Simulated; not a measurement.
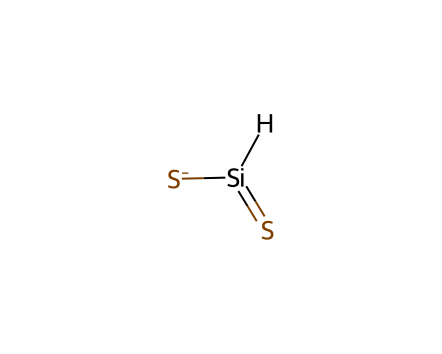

Structural formula above. State: charge −1, singlet. The computed structure is the end point of a PBE0-D4/def2-TZVPD optimisation. No frequency run is at hand to confirm it as a minimum.

Describe the 3D structure.

It has 4 atoms: 1 hydrogen, 2 sulfur and 1 silicon (HS₂Si⁻). As SMILES it reads `S=[SiH][S-]`. Among its groups: Si–H bond. The point group is C2v. All atoms lie on one plane. Coordination: 1 Si trigonal planar.

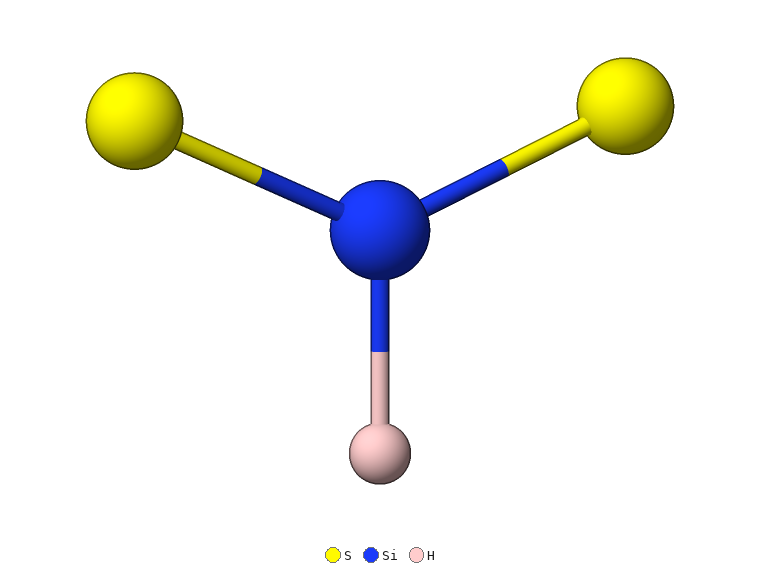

Run time: the PBE0-D4/def2-TZVPD relaxation behind this (4 atoms in its input) took 13 s on 2 threads of Arm Neoverse V1. The host was shared, so the time is rough. The program was a development build.
